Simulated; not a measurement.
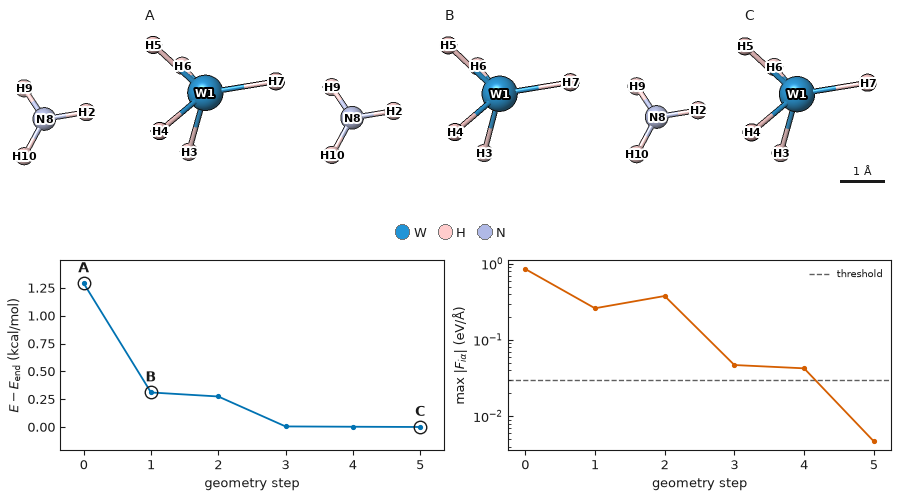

Frames of a relaxation of WNH8 (multiplicity 2), marked on the history of the run. The picture is a ball-and-stick view, seen at a tilt.

The run was meant to prepare an end point of a later path (reaction) calculation, from a guessed geometry; whether the relaxed structure still is that end point isn't judged here.

The calculation used UKS LDA/def2-SVP. (collinear spin; force threshold 0.03 eV/Å; at most 50 steps)

Q: Describe the path.

A: The largest moves after the best rigid fit, 0.31 Å, are those of N8, H9 and H10. By element the largest moves are H 0.31 Å, N 0.30 Å, W 0.20 Å. Among the contacts that change: W1–N8 3.947 → 3.441 Å, W1–H2 2.915 → 2.424 Å, H2–N8 1.032 → 1.018 Å. Over 5 geometry steps the energy falls by 1.29 kcal/mol. Largest force component: 0.85 eV/Å at the start, 0.0047 eV/Å at the end. Cost: 12 s on 2 threads of Intel(R) Xeon(R) Platinum 8488C (Sapphire Rapids) (shared host), peak memory 0.21 GiB. From step 0 to 1: N and H atoms move most (0.19 Å), energy −0.98 kcal/mol. From step 1 to 5: H atoms move most (0.12 Å), energy −0.31 kcal/mol.

```tsv
step	E − E(0), kcal/mol	largest force component, eV/Å
0	0.00	0.8527
1	-0.98	0.2605
2	-1.02	0.3773
3	-1.29	0.0469
4	-1.29	0.0425
5	-1.29	0.0047
```

Limits of the set-up: the start holds two separate molecules, 2.5 Å apart at their closest, whose relative position is a soft coordinate and is computed without a dispersion correction.
